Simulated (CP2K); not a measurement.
**CuNH3F (SMILES [NH3]->[Cu][F]): a chain of runs**

Wanted: a structure relaxation (GFN2-xTB), then vibrational wavenumbers of CuNH3F. 

The results are computed with CP2K 2026.2.

1 further run of the same task is left out (set aside as unsound or not needed).

### Step 1. The system as given

CuNH3F: 6 atoms, total charge 0, spin state singlet. As SMILES, `[NH3]->[Cu][F]`. All atoms were displaced at random from a relaxed shape. The run starts from this shape.

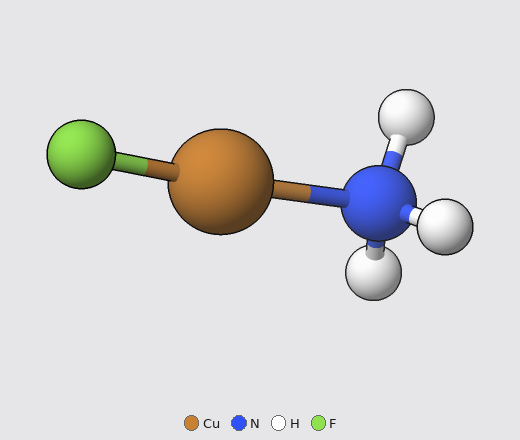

The structure, seen from a chosen angle (copper orange, nitrogen blue, hydrogen white, fluorine green).

### Step 2. A structure relaxation at GFN2-xTB (run 1)

File qs.inp:

```
&FORCE_EVAL
  METHOD Quickstep
  &DFT
    &QS
      METHOD XTB
      EPS_DEFAULT 1.0E-10
      &XTB
        GFN_TYPE TBLITE
        &TBLITE
          METHOD GFN2
        &END TBLITE
        CHECK_ATOMIC_CHARGES F
      &END XTB
    &END QS
    &POISSON
      PERIODIC NONE
      POISSON_SOLVER ANALYTIC
    &END POISSON
    &SCF
      SCF_GUESS ATOMIC
      EPS_SCF 1.0E-07
      MAX_SCF 150
      ADDED_MOS 2
      &DIAGONALIZATION
        ALGORITHM STANDARD
      &END DIAGONALIZATION
      &MIXING
        METHOD DIRECT_P_MIXING
        ALPHA 0.4
      &END MIXING
      &SMEAR ON
        METHOD FERMI_DIRAC
        ELECTRONIC_TEMPERATURE [K] 300
      &END SMEAR
    &END SCF
    &PRINT
      &MOMENTS
        PERIODIC F
        REFERENCE COM
        MAX_MOMENT 1
      &END MOMENTS
      &MULLIKEN OFF
      &END MULLIKEN
      &HIRSHFELD OFF
      &END HIRSHFELD
    &END PRINT
  &END DFT
  &SUBSYS
    &CELL
      ABC 17.5 17.6 20
      PERIODIC NONE
    &END CELL
    &COORD
      UNIT bohr
      Cu    -0.0645134     0.0211933    -2.1994787
      N     -0.0180922     0.0947546     1.3388596
      H     -0.7480046     1.5729589     2.0487145
      H      1.9114920    -0.1273732     2.0540208
      H     -0.9858002    -1.4326845     2.0720488
      F      0.0235384     0.0872657    -5.3977306
    &END COORD
    &TOPOLOGY
      &CENTER_COORDINATES
      &END CENTER_COORDINATES
    &END TOPOLOGY
  &END SUBSYS
&END FORCE_EVAL

&MOTION
  &GEO_OPT
    OPTIMIZER BFGS
    MAX_ITER 100
    MAX_FORCE 1.0E-04
    RMS_FORCE 6.7E-05
  &END GEO_OPT
  &PRINT
    &TRAJECTORY
      &EACH
        GEO_OPT 1
      &END EACH
    &END TRAJECTORY
    &FORCES ON
      &EACH
        GEO_OPT 1
      &END EACH
    &END FORCES
    &RESTART OFF
    &END RESTART
    &RESTART_HISTORY OFF
    &END RESTART_HISTORY
  &END PRINT
&END MOTION

&GLOBAL
  PROJECT_NAME qs
  RUN_TYPE GEO_OPT
  PRINT_LEVEL LOW
&END GLOBAL
```

Started as:

```console
$ OMP_NUM_THREADS=1 cp2k.psmp qs.inp > qs.out
```

The program printed:

```text
CP2K| version string:                                       CP2K version 2026.2
 CP2K| Input file name                                                    qs.inp

 GLOBAL| Basis set file name                                           BASIS_SET
 GLOBAL| Potential file name                                           POTENTIAL
 GLOBAL| Coordinate file name                                      __STD_INPUT__
 GLOBAL| Method name                                                        CP2K
 GLOBAL| Project name                                                         qs
 GLOBAL| Run type                                                        GEO_OPT
 GLOBAL| FFT library                                                       FFTW3
 GLOBAL| Diagonalization library                                       ScaLAPACK
 GLOBAL| Global print level                                                  LOW
 GLOBAL| Total number of message passing processes                             1
 GLOBAL| Number of threads for this process                                    1
 GLOBAL| CPU model name                                                  UNKNOWN

 GENERATE|  Preliminary Number of Bonds generated:                             0
 GENERATE|  Achieved consistency in connectivity generation.

                  #####   #####        #     #   #     #       #
                 #     # #     #      #    ##### #     #   # #####  ####
                 #     # #           #       #   ###   #       #   #    #
                 #     #  #####     #        #   #  #  #   #   #   ######
                 #   # #       #   #         #   #   # #   #   #   #
                 #    #  #     #  #          #   #  #  # # #   #    #   #
                  #### #  #####  #           #   ###   ##  #   #     ###

                                   GFN2-xTB
                                 Version 0.0

 TOTAL NUMBERS AND MAXIMUM NUMBERS

  Total number of            - Atomic kinds:                                   4
                             - Atoms:                                          6
                             - Shell sets:                                    10
                             - Shells:                                        10
                             - Primitive Cartesian functions:                 36
                             - Cartesian basis functions:                     21
                             - Spherical basis functions:                     20

  Maximum angular momentum of the orbital basis functions:                     2

 SCF PARAMETERS         Density guess:                                    ATOMIC
                        --------------------------------------------------------
                        max_scf:                                             150
                        max_scf_history:                                       0
                        max_diis:                                              4
                        --------------------------------------------------------
                        eps_scf:                                        1.00E-07
                        eps_scf_history:                                0.00E+00
                        eps_diis:                                       1.00E-01
                        eps_eigval:                                     1.00E-05
                        --------------------------------------------------------
                        level_shift [a.u.]:                             0.000000
                        added MOs                                         7    0
                        --------------------------------------------------------
                        Mixing method:                           DIRECT_P_MIXING
                        --------------------------------------------------------
                        Smear method:                                FERMI_DIRAC
                        Electronic temperature [K]:                        300.0
                        Electronic temperature [a.u.]:                  9.50E-04
                        Accuracy threshold:                             1.00E-10
                        --------------------------------------------------------
                        No outer SCF

 BFGS| Use rational function optimization for step estimation:                NO
 BFGS| Use model Hessian for initial guess:                                  YES
 BFGS| Restart Hessian:                                                       NO
 BFGS| Trust radius:                                                       0.472

 *******************************************************************************
 ***                     STARTING GEOMETRY OPTIMIZATION                      ***
 ***                                   BFGS                                  ***
 *******************************************************************************

 Extrapolation method: initial_guess

 Number of electrons:                                                         26
 Number of occupied orbitals:                                                 13
 Number of molecular orbitals:                                                20

 Number of orbital functions:                                                 20
 Number of independent orbital functions:                                     20

 SCF WAVEFUNCTION OPTIMIZATION

[... 21 lines left out ...]
  Electrostatic energy:                                         0.06150439112543
[... 7 lines left out ...]
  Total energy (extrapolated to T->0):                        -13.10469562568678
[... 12 lines left out ...]
 OPT| Total energy [hartree]                                      -13.1046956257
[... 38 lines left out ...]
  Self-consistent dispersion energy:                           -0.00162672703097
[... 8 lines left out ...]
 TB_DIPOLE| Dipole type                                             non-periodic
[... 20 lines left out ...]
 OPT| Convergence limit for maximum step size                       0.0030000000
[... 11 lines left out ...]
 OPT| Convergence limit for RMS gradient                            0.0000670000
[... 36 lines left out ...]
  Electrostatic energy:                                         0.06060965474777
[... 7 lines left out ...]
  Total energy (extrapolated to T->0):                        -13.11291954926540
[... 12 lines left out ...]
 OPT| Total energy [hartree]                                      -13.1129195493
[... 18 lines left out ...]
 OPT| Maximum gradient is converged                                           NO
[... 38 lines left out ...]
  Repulsive potential energy:                                   0.05903937084338
[... 7 lines left out ...]
  Total energy:                                               -13.11294163808477
[... 6 lines left out ...]
 TB_DIPOLE| Derivative [a.u.]       0.00000000       0.00000000       0.00000000
[... 24 lines left out ...]
 OPT| Convergence limit for maximum gradient                        0.0001000000
[... 38 lines left out ...]
  Core Hamiltonian energy:                                    -13.23071325798968
[... 6 lines left out ...]
  Fermi energy:                                                -0.10939307236472
[... 7 lines left out ...]
 TB_DIPOLE| Moment [Debye]          0.03463030      -0.05172970       7.68557343
[... 22 lines left out ...]
 OPT| RMS step size is converged                                              NO
[... 39 lines left out ...]
  *** SCF run converged in    10 steps ***
[... 7 lines left out ...]
  Electronic entropic energy:                                  -0.00000000000000
[... 7 lines left out ...]
 TB_DIPOLE| Moment [a.u.]           0.01644632      -0.01927917       3.02480189
[... 22 lines left out ...]
 OPT| Convergence limit for RMS step size                           0.0015000000
[... 27 lines left out ...]
  Step     Update method      Time    Convergence         Total energy    Change
[... 16 lines left out ...]
  Non-self consistent dispersion energy:                        0.00000009799072
[... 8 lines left out ...]
 TB_DIPOLE| Ref. Point [Bohr]      16.07638457      16.60790804      18.39429671
[... 20 lines left out ...]
 OPT| Maximum step size is converged                                          NO
[... 11 lines left out ...]
 OPT| RMS gradient is converged                                               NO
[... 36 lines left out ...]
  Self-consistent dispersion energy:                           -0.00162378819222
[... 8 lines left out ...]
 TB_DIPOLE| Dipole type                                             non-periodic
[... 20 lines left out ...]
 OPT| Convergence limit for maximum step size                       0.0030000000
[... 11 lines left out ...]
 OPT| Convergence limit for RMS gradient                            0.0000670000
[... 35 lines left out ...]
  Electrostatic energy:                                         0.06014788254032
[... 7 lines left out ...]
  Total energy (extrapolated to T->0):                        -13.11292419885982
[... 12 lines left out ...]
 OPT| Total energy [hartree]                                      -13.1129241989
[... 18 lines left out ...]
 OPT| Maximum gradient is converged                                           NO
[... 36 lines left out ...]
  Repulsive potential energy:                                   0.05904160023844
[... 7 lines left out ...]
  Total energy:                                               -13.11292175569312
[... 6 lines left out ...]
 TB_DIPOLE| Derivative [a.u.]       0.00000000       0.00000000       0.00000000
[... 24 lines left out ...]
 OPT| Convergence limit for maximum gradient                        0.0001000000
[... 36 lines left out ...]
  Core Hamiltonian energy:                                    -13.23050653832243
[... 6 lines left out ...]
  Fermi energy:                                                -0.10996715331383

  Total energy:                                               -13.11292196487045
  Total energy (extrapolated to T->0):                        -13.11292196487045

 TB_DIPOLE| Dipole type                                             non-periodic
 TB_DIPOLE| Ref. Point [Bohr]      16.07727305      16.60812654      18.39283575
 TB_DIPOLE| Moment [a.u.]           0.01909371      -0.01850242       3.02906421
 TB_DIPOLE| Moment [Debye]          0.04853137      -0.04702845       7.69911254
 TB_DIPOLE| Derivative [a.u.]       0.00000000       0.00000000       0.00000000

 ENERGY| Total FORCE_EVAL ( QS ) energy [hartree]            -13.112921964870452

 OPT| **************************************************************************
 OPT| Step number                                                             10
 OPT| Optimization method                                                   BFGS
 OPT| Total energy [hartree]                                      -13.1129219649
 OPT| Effective energy change [hartree]                            -0.0000002092
 OPT| Predicted energy change [hartree]                            -0.0000000717
 OPT| Scaling factor                                                0.0000000000
 OPT| Step size                                                     0.0008328707
 OPT| Trust radius                                                  0.4724315332
 OPT| Decrease in energy                                                      NO
 OPT| Used time [s]                                                        0.013
 OPT|
 OPT| Maximum step size                                             0.0008328707
 OPT| Convergence limit for maximum step size                       0.0030000000
 OPT| Maximum step size is converged                                         YES
 OPT|
 OPT| RMS step size                                                 0.0003514900
 OPT| Convergence limit for RMS step size                           0.0015000000
 OPT| RMS step size is converged                                             YES
 OPT|
 OPT| Maximum gradient                                              0.0000562548
 OPT| Convergence limit for maximum gradient                        0.0001000000
 OPT| Maximum gradient is converged                                          YES
 OPT|
 OPT| RMS gradient                                                  0.0000208530
 OPT| Convergence limit for RMS gradient                            0.0000670000
 OPT| RMS gradient is converged                                              YES
 OPT| **************************************************************************
 OPT| Estimated peak process memory after this step [MiB]                    140

 *******************************************************************************
 ***                    GEOMETRY OPTIMIZATION COMPLETED                      ***
 *******************************************************************************

 write_final_structure: Optimization converged, writing XYZ file gladly:
  qs-FINAL-1_10.xyz

 write_final_structure: Optimization converged, writing CIF file gladly:
  qs-FINAL-1_10.cif

 write_final_structure: Done!

                    Reevaluating energy at the minimum

 Extrapolation method: ASPC

 Number of electrons:                                                         26
 Number of occupied orbitals:                                                 13
 Number of molecular orbitals:                                                20

 Number of orbital functions:                                                 20
 Number of independent orbital functions:                                     20

 SCF WAVEFUNCTION OPTIMIZATION

  Step     Update method      Time    Convergence         Total energy    Change
  ------------------------------------------------------------------------------
     1 TBLite/Diag 0.40E+00    0.0     5.8258E-09       -13.1129219649 -1.31E+01

  *** SCF run converged in     1 steps ***

  Core Hamiltonian energy:                                    -13.23050653606787
  Repulsive potential energy:                                   0.05903342956735
  Electrostatic energy:                                         0.06017454121245
  Self-consistent dispersion energy:                           -0.00162349761330
  Non-self consistent dispersion energy:                        0.00000009799621
  Correction for halogen bonding:                               0.00000000000000
  Electronic entropic energy:                                  -0.00000000000000
  Fermi energy:                                                -0.10996715495263

  Total energy:                                               -13.11292196490517
  Total energy (extrapolated to T->0):                        -13.11292196490517

 TB_DIPOLE| Dipole type                                             non-periodic
 TB_DIPOLE| Ref. Point [Bohr]      16.07727305      16.60812654      18.39283575
 TB_DIPOLE| Moment [a.u.]           0.01909371      -0.01850242       3.02906416
 TB_DIPOLE| Moment [Debye]          0.04853136      -0.04702846       7.69911240
 TB_DIPOLE| Derivative [a.u.]       0.00000000       0.00000000       0.00000000

 ENERGY| Total FORCE_EVAL ( QS ) energy [hartree]            -13.112921964905174

 MEMORY| Estimated peak process memory [MiB]                                 140

 -------------------------------------------------------------------------------
 -                                                                             -
 -                                T I M I N G                                  -
 -                                                                             -
 -------------------------------------------------------------------------------
 SUBROUTINE                       CALLS  ASD         SELF TIME        TOTAL TIME
                                MAXIMUM       AVERAGE  MAXIMUM  AVERAGE  MAXIMUM
 CP2K                                 1  1.0    0.002    0.002    0.174    0.174
 cp_geo_opt                           1  2.0    0.000    0.000    0.169    0.169
 geoopt_bfgs                          1  3.0    0.001    0.001    0.169    0.169
 cp_eval_at                          12  4.0    0.001    0.001    0.164    0.164
 qs_forces                           11  5.0    0.001    0.001    0.158    0.158
 qs_energies                         12  5.9    0.000    0.000    0.149    0.149
 scf_env_do_scf                      12  6.9    0.000    0.000    0.110    0.110
 scf_env_do_scf_inner_loop          109  8.0    0.010    0.010    0.110    0.110
 qs_scf_new_mos                     109  9.0    0.001    0.001    0.077    0.077
 cp_dbcsr_plus_fm_fm_t              132 10.8    0.001    0.001    0.054    0.054
 calculate_dm_sparse                121 10.0    0.000    0.000    0.050    0.050
 dbcsr_multiply_generic             177 12.0    0.003    0.003    0.048    0.048
 make_m2s                           354 13.0    0.002    0.002    0.025    0.025
 init_scf_run                        12  6.9    0.000    0.000    0.024    0.024
 scf_env_initial_rho_setup           12  7.9    0.000    0.000    0.022    0.022
 -------------------------------------------------------------------------------

 -------------------------------------------------------------------------------
```

It took 0.34 s on 1 thread of Arm Neoverse V2, shared host.

Step by step:

| step | energy from the first frame kept (eV) | largest force (eV/Å) |
| --- | --- | --- |
| 1 | 0.0000 | 1.4110 |
| 2 | -0.0231 | 0.1596 |
| 3 | -0.0237 | 0.1117 |
| 4 | -0.0237 | 0.0626 |
| 5 | -0.0236 | 0.0278 |
| 6 | -0.0235 | 0.0144 |
| 7 | -0.0233 | 0.0187 |
| 8 | -0.0232 | 0.0151 |
| 9 | -0.0231 | 0.0083 |
| 10 | -0.0231 | 0.0029 |
| 11 | -0.0231 | 0.0029 |

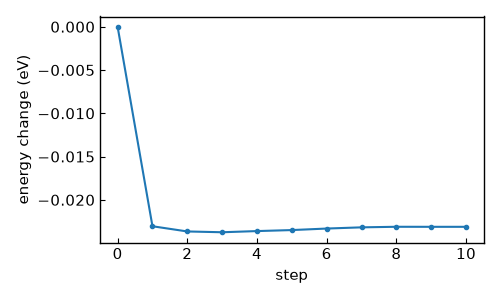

Energy along the run.

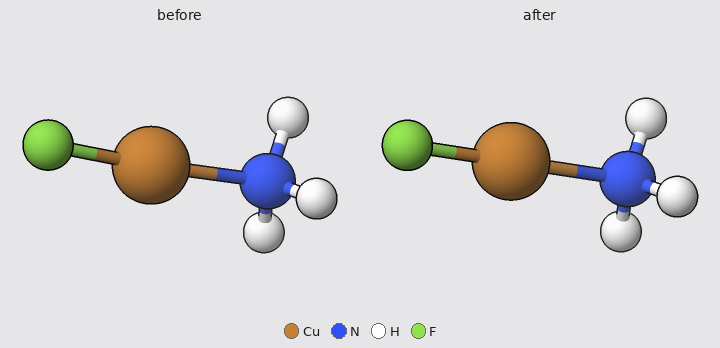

Before and after, at one scale.

After the run. Bond lengths: Cu1–N2 1.899 Å, Cu1–F6 1.689 Å, N2–H3 1.017 Å, N2–H4 1.017 Å, N2–H5 1.017 Å. Angles: N2–Cu1–F6 179.9°, Cu1–N2–H3 109.3°, Cu1–N2–H4 109.3°, Cu1–N2–H5 109.3°, H3–N2–H4 109.7°, H3–N2–H5 109.7°, H4–N2–H5 109.7°.

(Continued in part 2 of 2.)
